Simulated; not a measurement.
# The perfect Mo wire of staggered 7-rings about a central row, part 3 of 4

Aim: is the Mo wire of staggered 7-rings about a central row a metal or a semiconductor?

DFT PBE, plane waves, PAW; relaxation of a wire's period (the session's first sound run).

So far. Step 5 (Another level of theory, k-mesh 1×1×12 (run 2)): Bands cross the Fermi level, as under PBE at the relaxed period. Step 6 (Another level of theory, cutoff 500 eV, k-mesh 1×1×12): Bands cross the Fermi level, as under PBE at the relaxed period.

**7. With spin-orbit coupling, k-mesh 1×1×10**

This step: DFT PBE, plane waves, fully relativistic PAW; bands of a perfect wire with spin-orbit coupling.

Spin-orbit coupling mixes the spins and splits bands that cross or touch without it, so it can open or close channels. Fully relativistic datasets take the place of the scalar ones. Against the first PBE run of this kind, the mesh along the wire has 10 points against 16.

Contents of input.yaml:

```yaml
crystal:
  lattice:
    - [13.107, 0.0, 0.0]
    - [0.0, 12.949, 0.0]
    - [0.0, 0.0, 5.1288536794]
  atoms:
    - { symbol: Mo, position: [0.311354314, 0.592059169, 0.0] }
    - { symbol: Mo, position: [0.311354314, 0.407940831, 0.0] }
    - { symbol: Mo, position: [0.453312125, 0.707076921, 0.0] }
    - { symbol: Mo, position: [0.453312125, 0.292923079, 0.0] }
    - { symbol: Mo, position: [0.630494062, 0.665514568, 0.0] }
    - { symbol: Mo, position: [0.630494062, 0.334485432, 0.0] }
    - { symbol: Mo, position: [0.710066453, 0.5, 0.0] }
    - { symbol: Mo, position: [0.500011916, 0.5, 0.25] }
    - { symbol: Mo, position: [0.289957379, 0.5, 0.5] }
    - { symbol: Mo, position: [0.369529771, 0.665514568, 0.5] }
    - { symbol: Mo, position: [0.369529771, 0.334485432, 0.5] }
    - { symbol: Mo, position: [0.546711707, 0.707076921, 0.5] }
    - { symbol: Mo, position: [0.546711707, 0.292923079, 0.5] }
    - { symbol: Mo, position: [0.688669519, 0.592059169, 0.5] }
    - { symbol: Mo, position: [0.688669519, 0.407940831, 0.5] }
    - { symbol: Mo, position: [0.500011916, 0.5, 0.75] }
kpoints:
  mp_grid: { grid: [1, 1, 10] }
  band_path: { path: ["Γ", Z], npoints: 50 }
scf:
  occupations: { method: fermi_dirac, width: 0.05 }
hamiltonian:
  xc: pbe
  pseudopotentials: { kind: paw_fr }
magnetization:
  noncollinear: true
  spin_orbit: true
```

On the command line:

```console
$ dft run input.yaml --threads 4 --pin off --max-ram 16384MiB --backend cpu --events-out ev --progress --plain --runs-dir out
```

Numbers of over 12 decimals in the logs are rounded to 6 here.

The log of the run:

```text
[...]
non-collinear run that drives no moment, with spin-orbit: no starting moment large enough to seed its density (crystal.atoms[].spin), no starting occupations that ask for one, no magnetisation constraint and no magnetic field, so the semilocal B_xc is pinned to zero
Crystal: 16 atoms, lattice volume = 870.482 Å³
Basis set: ecut = 420 eV, 17029 PW (Γ)
Bands: 270, of which v1, the nominal top of the filled ones, is band 224 counted from 1 (223 counted from 0)
Symmetry: 8 space group operations + 8 with time reversal
[...]
k-points: 6 of 10
Projection manifold: j_resolved (fully-relativistic pseudo-atomic orbitals)
[...]
SCF iter   1: F=—  HF=-79303.826023 eV  |F-HF|=—  |Δ(HF+E_count)|=         —  Δρ=5.26e-2  dr2=6.69e1  dr2_m=0.00e0 (ungated)  ethr=3.10e-3  |M|=0.00e0 ∫|m|=0.00e0 μB  |m|>n=0.0e0 m-floor=0.0e0 τ_xc=0.0e0  β_m=1.00  ⟨swp⟩=9.3  Hψ=4491  notcnv=0  defer=2
[...]
spin=Noncollinear: LDOS preconditioning applied to the charge; magnetization (m_x, m_y, m_z) channels mix plain (no charge-response kernel on spin).
SCF iter   2: F=—  HF=-79299.647046 eV  |F-HF|=—  |Δ(HF+E_count)|=    4.18e0  Δρ=4.41e-2  dr2=7.73e1  dr2_m=0.00e0 (ungated)  ethr=3.10e-3  |M|=0.00e0 ∫|m|=0.00e0 μB  |m|>n=0.0e0 m-floor=0.0e0 τ_xc=0.0e0  β_m=0.78  ⟨swp⟩=4.5  Hψ=2309  notcnv=0  defer=26
[...]
SCF iter  11: F=-79289.114322 eV  HF=-79289.114322 eV  |F-HF|=1.62e-9  |Δ(HF+E_count)|=   5.60e-8  Δρ=9.68e-7  dr2=1.24e-8  dr2_m=0.00e0 (ungated)  ethr=4.46e-11  |M|=0.00e0 ∫|m|=0.00e0 μB  |m|>n=0.0e0 m-floor=0.0e0 τ_xc=0.0e0  ⟨swp⟩=3.7  Hψ=1725  notcnv=0
SCF 1 converged in 11 iterations: F = -79289.114322 eV  dr2 = 1.24e-8
[...]
WARN: pass on a band path, mesh or list of k-points: the 51 k-points are solved 28 at a time at the most, because the 14.40 GiB of host memory that the pass is priced against does not hold them all with the solver's workspace as planned. The pass can take longer, above all where fewer k-points are solved at a time than the run has threads. As a rule a larger memory budget leaves room for more at once. The budget is what a run with no `--max-ram-frac` typed is planned for, 0.8 of the host's memory or its container's limit. More memory there lifts it, and so does a share over 0.88 that is typed (of such a share the budget is ten elevenths): [rest of the remark cut]
SCF converged after 11 iterations
Magnetization: |M| = 0.0000 μB,  M = (+0.0000, +0.0000, +0.0000) μB
Absolute magnetization: 0.0000 μB (∫|m|)
  site 0: m = (+0.0000, +0.0000, +0.0000) μB, |m| = 0.0000 μB  (R = 0.98 Å)
  site 1: m = (+0.0000, +0.0000, +0.0000) μB, |m| = 0.0000 μB  (R = 0.98 Å)
  site 2: m = (+0.0000, +0.0000, +0.0000) μB, |m| = 0.0000 μB  (R = 0.98 Å)
  site 3: m = (+0.0000, +0.0000, +0.0000) μB, |m| = 0.0000 μB  (R = 0.98 Å)
  site 4: m = (+0.0000, +0.0000, +0.0000) μB, |m| = 0.0000 μB  (R = 0.98 Å)
  site 5: m = (+0.0000, +0.0000, +0.0000) μB, |m| = 0.0000 μB  (R = 0.98 Å)
  site 6: m = (+0.0000, +0.0000, +0.0000) μB, |m| = 0.0000 μB  (R = 0.98 Å)
  site 7: m = (+0.0000, +0.0000, +0.0000) μB, |m| = 0.0000 μB  (R = 1.06 Å)
  site 8: m = (+0.0000, +0.0000, +0.0000) μB, |m| = 0.0000 μB  (R = 0.98 Å)
  site 9: m = (+0.0000, +0.0000, +0.0000) μB, |m| = 0.0000 μB  (R = 0.98 Å)
  site 10: m = (+0.0000, +0.0000, +0.0000) μB, |m| = 0.0000 μB  (R = 0.98 Å)
  site 11: m = (+0.0000, +0.0000, +0.0000) μB, |m| = 0.0000 μB  (R = 0.98 Å)
  site 12: m = (+0.0000, +0.0000, +0.0000) μB, |m| = 0.0000 μB  (R = 0.98 Å)
  site 13: m = (+0.0000, +0.0000, +0.0000) μB, |m| = 0.0000 μB  (R = 0.98 Å)
  site 14: m = (+0.0000, +0.0000, +0.0000) μB, |m| = 0.0000 μB  (R = 0.98 Å)
  site 15: m = (+0.0000, +0.0000, +0.0000) μB, |m| = 0.0000 μB  (R = 1.06 Å)
Free energy (F): -79289.114322 eV
[...]
Internal energy: -79288.949657 eV  (E = F + TS)
E sigma→0 (E₀):  -79289.031990 eV
Entropy (-TS):   -0.164665 eV (-10.292 meV/atom)
Fermi energy:    3.443049 eV
[...]
--- Band table (eV; the first three rows and the last of 6) ---
  k-point 0: bands = [... 220 lower, 3.0353, 3.0353, 3.4765, 3.4765, 3.4871, 3.4871, 3.6384, 3.6384, ... 42 higher]
  k-point 1: bands = [... 220 lower, 3.1297, 3.1297, 3.4774, 3.4774, 3.4843, 3.4843, 3.4905, 3.4905, ... 42 higher]
  k-point 2: bands = [... 220 lower, 3.4153, 3.4153, 3.4507, 3.4507, 3.4866, 3.4866, 3.5197, 3.5197, ... 42 higher]
  k-point 5: bands = [... 220 lower, 3.1487, 3.1487, 3.1487, 3.1487, 3.2759, 3.2759, 3.2759, 3.2759, ... 42 higher]
```

It took 34 min on 4 threads of Arm Neoverse V1, shared host; peak memory 12 GiB.

This step gave:

| Item | Value |
| --- | --- |
| energy at zero smearing | -79289.0320 eV |

The electronic bands at the labelled points (eV, zero at the Fermi level; # counts the bands kept):

| point | #31 | #32 | #33 | #34 | #35 | #36 | #37 | #38 |
| --- | --- | --- | --- | --- | --- | --- | --- | --- |
| Γ | -0.41 | -0.41 | 0.03 | 0.03 | 0.04 | 0.04 | 0.20 | 0.20 |
| Z | -0.29 | -0.29 | -0.29 | -0.29 | -0.17 | -0.17 | -0.17 | -0.17 |

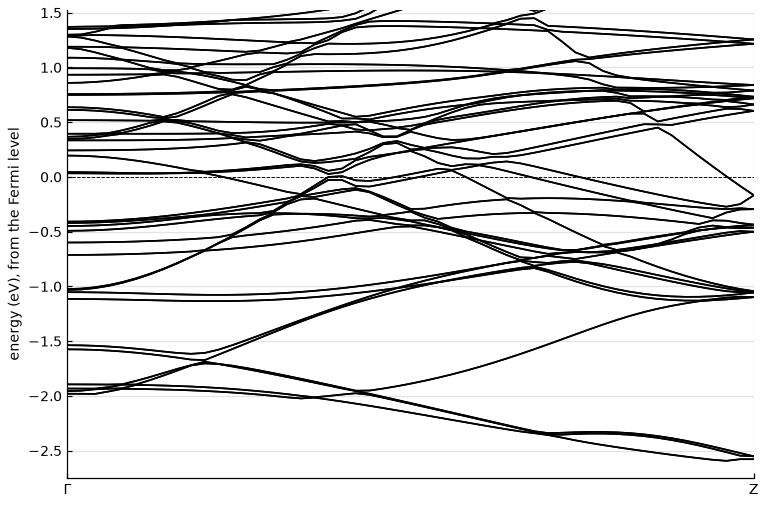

Electronic bands along the path.

Bands cross the Fermi level, as under PBE at the relaxed period, with no moment.

**8. At a strained period, period over the relaxed period 1.1, k-mesh 1×1×11**

This step: DFT PBE, plane waves, PAW; relaxation at a fixed period.

The period is set to 1.1 times the relaxed one and the atoms relax within it: strain changes bond lengths and angles, which shifts the bands against each other. Against the first PBE run of this kind, the mesh along the wire has 11 points against 16.

The cell differs from the one that the last finished run ended in (c 5.129 → 5.642 Å).

Contents of input.yaml:

```yaml
crystal:
  lattice:
    - [13.107, 0.0, 0.0]
    - [0.0, 12.949, 0.0]
    - [0.0, 0.0, 5.6417390473]
  atoms:
    - { symbol: Mo, position: [0.311354314, 0.592059169, 0.0], spin: 2.4 }
    - { symbol: Mo, position: [0.311354314, 0.407940831, 0.0], spin: 2.4 }
    - { symbol: Mo, position: [0.453312125, 0.707076921, 0.0], spin: 2.4 }
    - { symbol: Mo, position: [0.453312125, 0.292923079, 0.0], spin: 2.4 }
    - { symbol: Mo, position: [0.630494062, 0.665514568, 0.0], spin: 2.4 }
    - { symbol: Mo, position: [0.630494062, 0.334485432, 0.0], spin: 2.4 }
    - { symbol: Mo, position: [0.710066453, 0.5, 0.0], spin: 2.4 }
    - { symbol: Mo, position: [0.500011916, 0.5, 0.25], spin: 2.4 }
    - { symbol: Mo, position: [0.289957379, 0.5, 0.5], spin: 2.4 }
    - { symbol: Mo, position: [0.369529771, 0.665514568, 0.5], spin: 2.4 }
    - { symbol: Mo, position: [0.369529771, 0.334485432, 0.5], spin: 2.4 }
    - { symbol: Mo, position: [0.546711707, 0.707076921, 0.5], spin: 2.4 }
    - { symbol: Mo, position: [0.546711707, 0.292923079, 0.5], spin: 2.4 }
    - { symbol: Mo, position: [0.688669519, 0.592059169, 0.5], spin: 2.4 }
    - { symbol: Mo, position: [0.688669519, 0.407940831, 0.5], spin: 2.4 }
    - { symbol: Mo, position: [0.500011916, 0.5, 0.75], spin: 2.4 }
magnetization:
  spin_polarized: true
kpoints:
  mp_grid: { grid: [1, 1, 11] }
  band_path: { path: ["Γ", Z], npoints: 50 }
scf:
  occupations: { method: fermi_dirac, width: 0.05 }
hamiltonian:
  xc: pbe
relax:
  max_steps: 40
  f_tol: 0.02
output:
  stress: true
```

The log of the run:

```text
Warning: output.stress: scf.convergence.dr2_threshold = 1e-7 eV (the SCF's general default) is looser than the 1.6e-9 eV advised for a printed stress (1e-10 eV for each atom of the cell: 16). What an SCF threshold leaves in a stress goes as its square root, and in the free energy as the threshold itself, and one threshold admits the most on a small cell: [figures from the program's tests cut] Every solve of this run  [...]
[...]
Crystal: 16 atoms, lattice volume = 957.530 Å³
Basis set: ecut = 420 eV, 18743 PW (Γ), exchange–correlation on 180×180×80 points (8 copies of the dense FFT grid, shifted against one another)
Bands: 158, of which v1, the nominal top of the filled ones, is band 112 counted from 1 (111 counted from 0)
Symmetry: 8 space group operations
[...]
k-points: 6 of 11
[...]
Starting moments: Σ|m| = 38.4 μB on 16 of 16 sites
[...]
SCF iter   1: F=—  HF=-79266.790713 eV  |F-HF|=—  |Δ(HF+E_count)|=         —  Δρ=3.64e-2 (↑3.64e-2 ↓2.71e-2)  dr2=6.27e1  dr2_m=4.79e0  M=21.650 μB ∫|m|=21.651 μB  β_m=0.30  ethr=3.10e-3  ⟨swp⟩=7.9  Hψ=7890  notcnv=0  defer=3
[...]
SCF iter  14: F=-79268.258276 eV  HF=-79268.258276 eV  |F-HF|=8.47e-9  |Δ(HF+E_count)|=   3.02e-8  Δρ=1.35e-6 (↑1.35e-6 ↓1.31e-6)  dr2=1.13e-8  dr2_m=1.41e-8  M=-0.000 μB ∫|m|=0.003 μB  ethr=1.55e-10  ⟨swp⟩=1.0  Hψ=5157  notcnv=0
[...]
SCF 1 converged in 14 iterations: F = -79268.258276 eV  dr2 = 1.13e-8
[...]
relax step   1: F+E_penalty+E_count = -79268.25827619 eV  Δ(F+E_penalty+E_count) = +0.000e0 eV  max|allowed force component| = 9.750e-1 eV/Å  Δτ_max = 0.0000 Å  (14 SCF iters, dr2 threshold 1.00e-5 eV, accepted)
[...]
SCF iter  10: F=-79268.622944 eV  HF=-79268.622945 eV  |F-HF|=3.49e-7  |Δ(HF+E_count)|=   5.39e-7  Δρ=2.81e-6 (↑2.78e-6 ↓2.81e-6)  dr2=4.26e-7  dr2_m=1.56e-8  M=-0.001 μB ∫|m|=0.002 μB  ethr=1.03e-9  ⟨swp⟩=1.0  Hψ=4452  notcnv=0
[...]
SCF 2 converged in 10 iterations: F = -79268.622944 eV  dr2 = 4.26e-7
[...]
relax step   2: F+E_penalty+E_count = -79268.62294418 eV  Δ(F+E_penalty+E_count) = -3.647e-1 eV  max|allowed force component| = 6.537e-1 eV/Å  Δτ_max = 0.1246 Å  (10 SCF iters, dr2 threshold 5.94e-5 eV, accepted)
SCF iter   1: F=—  HF=-79268.670228 eV  |F-HF|=—  |Δ(HF+E_count)|=         —  Δρ=4.45e-3 (↑3.86e-3 ↓4.45e-3)  dr2=2.01e-1  dr2_m=1.27e-1  M=0.066 μB ∫|m|=0.355 μB  β_m=0.30  ethr=8.58e-4  ⟨swp⟩=3.8  Hψ=3652  notcnv=0  defer=212
[...]
SCF iter   9: F=-79268.808873 eV  HF=-79268.808873 eV  |F-HF|=1.29e-7  |Δ(HF+E_count)|=   4.06e-7  Δρ=2.16e-6 (↑2.16e-6 ↓1.54e-6)  dr2=1.79e-7  dr2_m=1.04e-8  M=0.001 μB ∫|m|=0.002 μB  ethr=1.60e-10  ⟨swp⟩=1.0  Hψ=5071  notcnv=0
[...]
SCF 3 converged in 9 iterations: F = -79268.808873 eV  dr2 = 1.79e-7
[...]
relax step   3: F+E_penalty+E_count = -79268.80887296 eV  Δ(F+E_penalty+E_count) = -1.859e-1 eV  max|allowed force component| = 4.155e-2 eV/Å  Δτ_max = 0.0434 Å  (9 SCF iters, dr2 threshold 2.67e-5 eV, accepted)
SCF iter   1: F=—  HF=-79268.809048 eV  |F-HF|=—  |Δ(HF+E_count)|=         —  Δρ=3.04e-4 (↑2.70e-4 ↓3.04e-4)  dr2=4.56e-4  dr2_m=6.00e-4  M=0.006 μB ∫|m|=0.025 μB  β_m=0.65  ethr=4.23e-6  ⟨swp⟩=2.5  Hψ=3276  notcnv=0  defer=178
[...]
SCF iter   9: F=-79268.809607 eV  HF=-79268.809607 eV  |F-HF|=4.37e-10  |Δ(HF+E_count)|=  7.86e-10  Δρ=1.61e-7 (↑1.61e-7 ↓1.30e-7)  dr2=1.05e-9  dr2_m=6.81e-11  M=0.000 μB ∫|m|=0.000 μB  ethr=1.69e-12  ⟨swp⟩=1.0  Hψ=5349  notcnv=0
[...]
SCF 4 converged in 9 iterations: F = -79268.809607 eV  dr2 = 1.05e-9
relax step   4: F+E_penalty+E_count = -79268.80960748 eV  Δ(F+E_penalty+E_count) = -7.345e-4 eV  max|allowed force component| = 7.016e-3 eV/Å  Δτ_max = 0.0034 Å  (9 SCF iters, accepted)
[...]
the band table was solved once a step of the walk had ended and its energy, with any forces and stress, was formed, with the checks that follow a solve (8947 applications of the Hamiltonian). They found nothing against the state; the energy, forces and stress were not computed again (output.eigenvalues in the input reference)
[...]
SCF converged after 9 iterations
Magnetization: 0.0001 μB (112.0001 up, 111.9999 down)
Absolute magnetization: 0.0002 μB (∫|ρ↑−ρ↓|, with the PAW one-centre terms)
[...]
Per-site moments (μB) at R_I (Å): [(4.749851374180886e-6, 0.954976), (4.749851374248144e-6, 0.954976), (3.979164867560318e-6, 0.954976), (3.979164867458404e-6, 0.954976), (5.5509840872270585e-6, 0.955159), (5.55098408739794e-6, 0.955159), (3.7085885818368367e-6, 0.955163), (-7.886662147733559e-6, 1.163609), (3.708588581971721e-6, 0.955163), (5.5509840872146545e-6, 0.955159), (5.550984087310459e-6, 0.955159), (3.979164867525827e-6, 0.954976), (3.979164867575999e-6, 0.954976), (4.7498513742203455e-6, 0.954976), (4.749851374311425e-6, 0.954976), (-7.88666214773011e-6, 1.163609)]
Free energy (F): -79268.809607 eV
[...]
Internal energy: -79268.640769 eV  (E = F + TS)
E sigma→0 (E₀):  -79268.725188 eV
Entropy (-TS):   -0.168838 eV (-10.552 meV/atom)
Fermi energy:    2.979629 eV
[...]
--- Forces (eV/Å), atoms counted from 1 ---
  atom   1  Mo    -0.00245675    -0.00701595     0.00000000
  atom   2  Mo    -0.00245675     0.00701595     0.00000000
  atom   3  Mo     0.00473969     0.00288828    -0.00000000
  atom   4  Mo     0.00473969    -0.00288828    -0.00000000
  atom   5  Mo    -0.00346455     0.00125552     0.00000000
  atom   6  Mo    -0.00346455    -0.00125552     0.00000000
  atom   7  Mo     0.00407340     0.00000000    -0.00000000
  atom   8  Mo    -0.00000000    -0.00000000     0.00000000
  atom   9  Mo    -0.00407340    -0.00000000     0.00000000
  atom  10  Mo     0.00346455     0.00125552    -0.00000000
  atom  11  Mo     0.00346455    -0.00125552    -0.00000000
  atom  12  Mo    -0.00473969     0.00288828     0.00000000
  atom  13  Mo    -0.00473969    -0.00288828     0.00000000
  atom  14  Mo     0.00245675    -0.00701595    -0.00000000
  atom  15  Mo     0.00245675     0.00701595    -0.00000000
  atom  16  Mo    -0.00000000    -0.00000000     0.00000000
  max |Σ_I F_I| component: 1.73e-18 eV/Å
--- Stress (GPa, compression-positive) ---
       -0.048897      -0.000000       0.000000
       -0.000000      -0.056699       0.000000
        0.000000       0.000000      -5.484028
  P = ⅓ Tr σ = -1.8632 GPa (-18.632 kbar)
--- Band table (eV; the first three rows and the last of 12) ---
  k-point 0 ↑: bands = [... 108 lower, 2.5656, 2.8979, 2.9035, 2.9578, 3.0686, 3.0693, 3.1137, 3.2856, ... 42 higher]
  k-point 1 ↑: bands = [... 108 lower, 2.5968, 2.6652, 2.9356, 2.9402, 2.9571, 2.9578, 3.2715, 3.3042, ... 42 higher]
  k-point 2 ↑: bands = [... 108 lower, 2.6604, 2.6902, 2.9417, 2.9473, 2.9652, 3.0316, 3.0328, 3.2403, ... 42 higher]
  k-point 5 ↓: bands = [... 108 lower, 2.6151, 2.6912, 2.7723, 2.8418, 2.8552, 3.3184, 3.4674, 3.4887, ... 42 higher]
--- Relaxed structure (4 steps of the walk, 4 accepted, 0 SCFs on fresh bases) ---
  F+E_penalty+E_count = -79268.80960748 eV   max|allowed force component| = 7.016e-3 eV/Å
  atoms:
    - { symbol: Mo, position: [0.316779, 0.589405, -6.996507483835276e-19] }
    - { symbol: Mo, position: [0.316779, 0.410595, -6.996507483835267e-19] }
    - { symbol: Mo, position: [0.454484, 0.701369, -1.5119350753959728e-19] }
    - { symbol: Mo, position: [0.454484, 0.298631, -1.5119350753959695e-19] }
    - { symbol: Mo, position: [0.626479, 0.660525, 5.178530310102869e-19] }
    - { symbol: Mo, position: [0.626479, 0.339475, 5.178530310102867e-19] }
    - { symbol: Mo, position: [0.704322, 0.500000, 7.408313586346158e-19] }
    - { symbol: Mo, position: [0.50001191625, 0.500000, 0.250000] }
    - { symbol: Mo, position: [0.295702, 0.500000, 0.500000] }
    - { symbol: Mo, position: [0.373545, 0.660525, 0.500000] }
    - { symbol: Mo, position: [0.373545, 0.339475, 0.500000] }
    - { symbol: Mo, position: [0.545539, 0.701369, 0.500000] }
    - { symbol: Mo, position: [0.545539, 0.298631, 0.500000] }
    - { symbol: Mo, position: [0.683244, 0.589405, 0.500000] }
    - { symbol: Mo, position: [0.683244, 0.410595, 0.500000] }
    - { symbol: Mo, position: [0.50001191625, 0.500000, 0.750000] }
```

Run time: 5.8 min. Hardware: 4 threads; peak memory 7.5 GiB; 23 min of CPU time.

Relaxation path:

| step | energy less that of the first step (eV) | largest force component (eV/Å) |
| --- | --- | --- |
| 1 | 0.0000 | 0.9750 |
| 2 | -0.3647 | 0.6537 |
| 3 | -0.5506 | 0.0415 |
| 4 | -0.5513 | 0.0070 |

The run keeps the 8 symmetry operations that it works with, so distortions that break them were not tested.

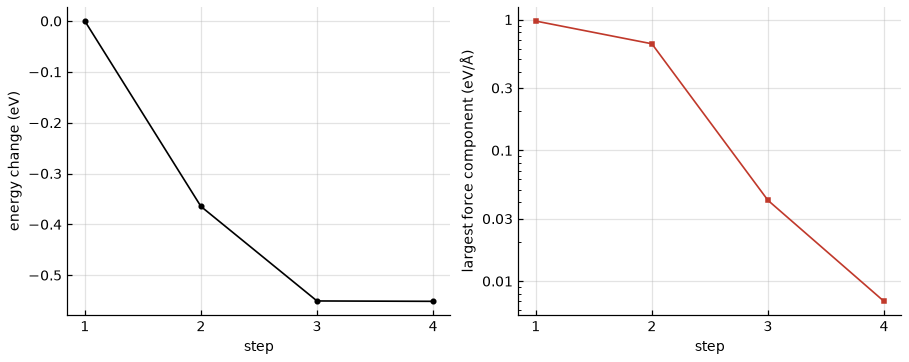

Energy and largest force along the relaxation.

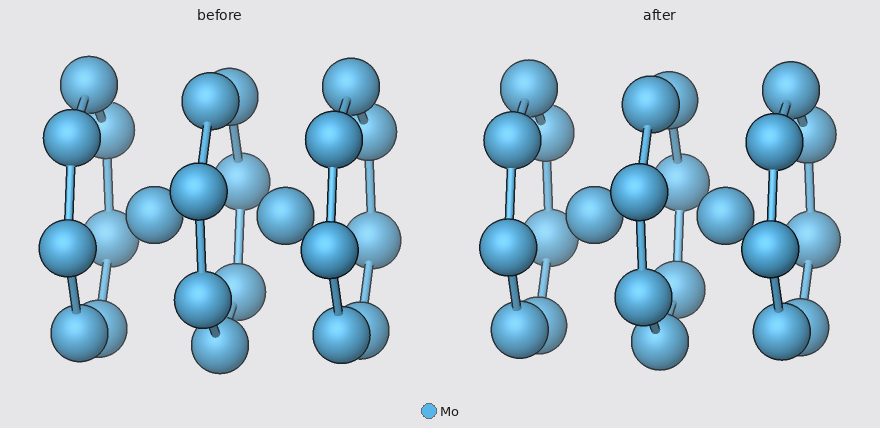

The structure before and after the relaxation, drawn at the same scale.

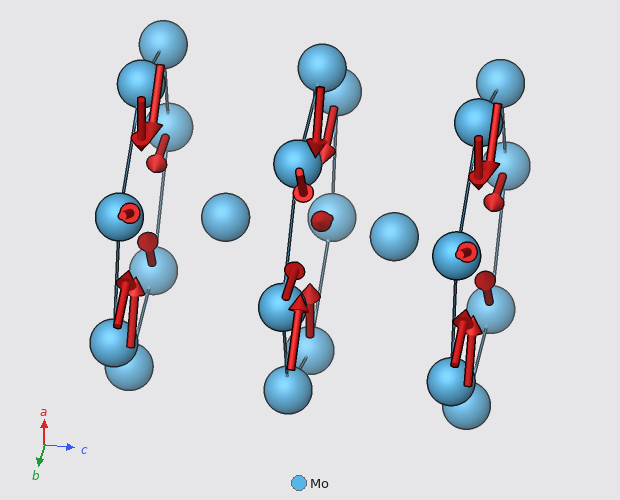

Displacements in the relaxation, exaggerated; the longest in the cell stands for 0.08 Å. Some periodic images of atoms are drawn too.

The atoms that moved most (Å):

| atom | dx | dy | dz | length |
| --- | --- | --- | --- | --- |
| Mo6 | -0.053 | 0.065 | 0.000 | 0.083 |
| Mo5 | -0.053 | -0.065 | 0.000 | 0.083 |
| Mo11 | 0.053 | 0.065 | 0.000 | 0.083 |
| Mo10 | 0.053 | -0.065 | 0.000 | 0.083 |
| Mo15 | -0.071 | 0.034 | 0.000 | 0.079 |
| Mo14 | -0.071 | -0.034 | 0.000 | 0.079 |
| Mo2 | 0.071 | 0.034 | 0.000 | 0.079 |
| Mo1 | 0.071 | -0.034 | 0.000 | 0.079 |

The relaxed structure:

```xyz
16
Lattice="13.1070 0.0000 0.0000 0.0000 12.9490 0.0000 0.0000 0.0000 5.6417" Properties=species:S:1:pos:R:3
Mo    4.1520    7.6322    0.0000
Mo    4.1520    5.3168    0.0000
Mo    5.9569    9.0820    0.0000
Mo    5.9569    3.8670    0.0000
Mo    8.2113    8.5531    0.0000
Mo    8.2113    4.3959    0.0000
Mo    9.2315    6.4745    0.0000
Mo    6.5537    6.4745    1.4104
Mo    3.8758    6.4745    2.8209
Mo    4.8961    8.5531    2.8209
Mo    4.8961    4.3959    2.8209
Mo    7.1504    9.0820    2.8209
Mo    7.1504    3.8670    2.8209
Mo    8.9553    7.6322    2.8209
Mo    8.9553    5.3168    2.8209
Mo    6.5537    6.4745    4.2313
```

Numbers from this step:

```
energy at zero smearing : -79268.7252 eV
```

Bands cross the Fermi level, as under PBE at the relaxed period, with no moment.

(Continued in part 4 of 4.)

[Logs are printed without paths, hosts, clocks, repeated set-up lines and the standing remarks that a program may print on its own settings, such as how far it seeks lower states.]

[Hosts, paths, dates, database ids (printed as entryN), source tags and the programs' standing remarks are cut or masked in the printed files.]
